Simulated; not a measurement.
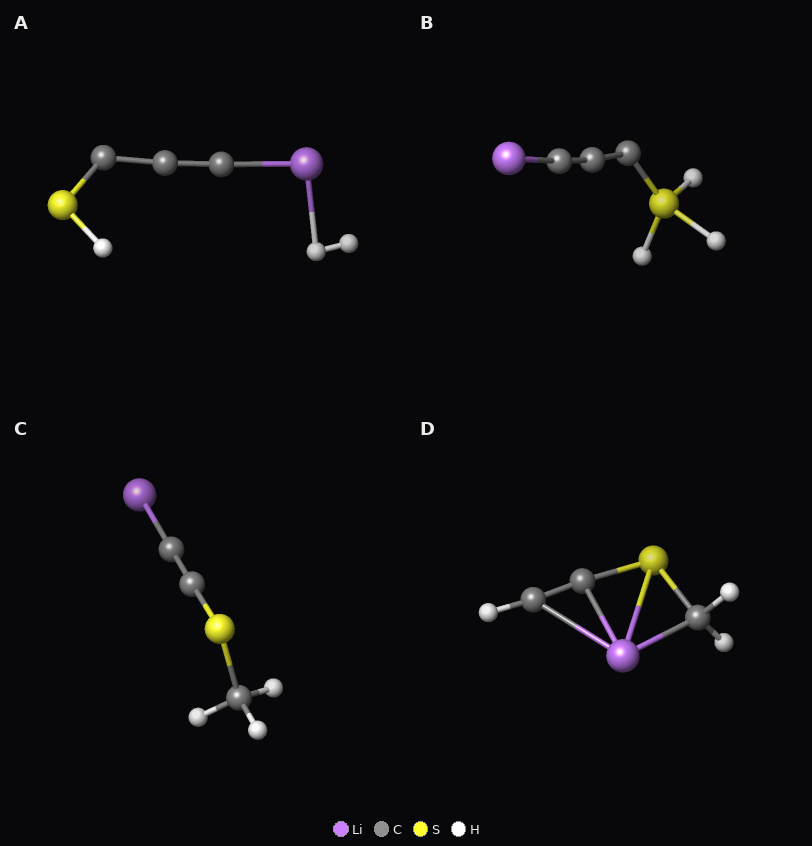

4 stationary structures of one formula. Geometries: PBE0-D4/def2-TZVP. Electronic energies: PBE-D4/def2-TZVPP, without zero-point energy. No frequency run is at hand to confirm each as a minimum. Each is one conformer, not always the lowest.

### Which structure is the most stable?

C is lowest (Cs); D lies 0.306 eV above it (Cs), A lies 2.636 eV above it (C1), B lies 5.573 eV above it (Cs).

Run times: 4 timed runs behind this (PBE-D4/def2-TZVPP; inputs of 8 atoms) needed 2.8 to 4.1 s of wall time each, on 2 threads of Intel Xeon Platinum 8259CL. The hosts were shared, so the times are rough. The program was a development build.
